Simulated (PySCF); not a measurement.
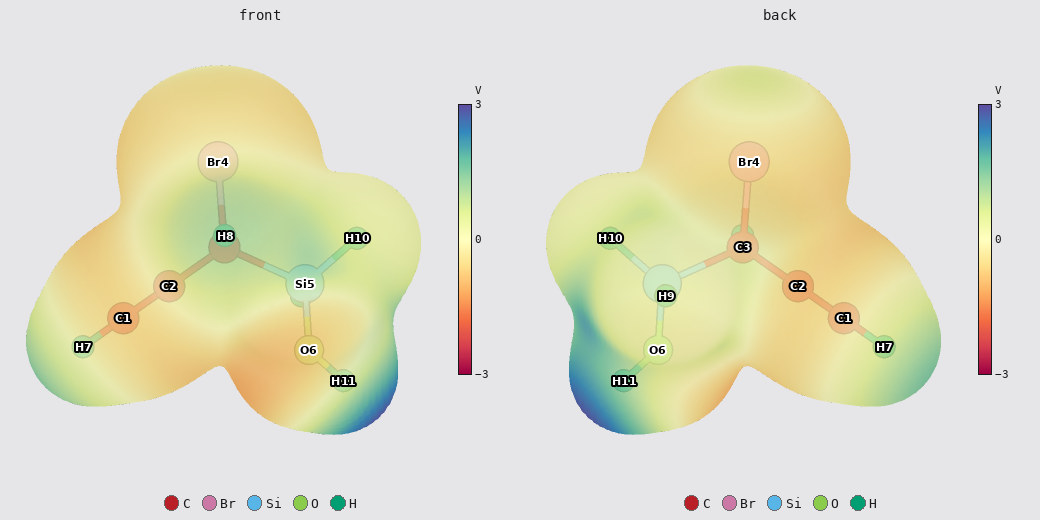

Figure. C₃H₅BrOSi. The molecular electrostatic potential painted on the density surface at 0.002 e/bohr³, seen from the front and from behind; red is negative and blue positive.

Geometry: GFN2-xTB.

Computed with PySCF 2.14.0, B3LYP/def2-SVPD, SCF density, gas phase.

```tsv
atom	x (Å)	y (Å)	z (Å)
C	2.4537	-0.5927	-0.3097
C	1.4755	0.0930	-0.2145
C	0.3069	0.8951	-0.0401
Br	0.5511	2.1060	1.5223
Si	-1.2676	-0.1175	0.3506
O	-1.4587	-0.9875	-1.0028
H	3.3087	-1.1887	-0.4247
H	0.1734	1.5666	-0.8881
H	-1.0194	-0.9504	1.5224
H	-2.3708	0.8159	0.5631
H	-2.1474	-1.6373	-1.1044
```

Question: Where is the surface potential most negative and most positive?

Answer: The most negative region (about −1.1 V) lies over O6, the most positive (about +2.8 V) over H11. Br4 shows a σ-hole: about +0.6 V at the tip opposite its bond, against about −0.6 V on its flanks. O6 is a likely acceptor of a hydrogen bond.

Question: How polar is the molecule by this calculation?

Answer: Its dipole moment is 2.45 D.

The TDDFT B3LYP/def2-SVPD run behind this (11 atoms in its input) took 62 s of wall time on one thread of Arm Neoverse N1, with a peak memory of 0.82 GiB. The host was shared with other jobs, which can slow a run.
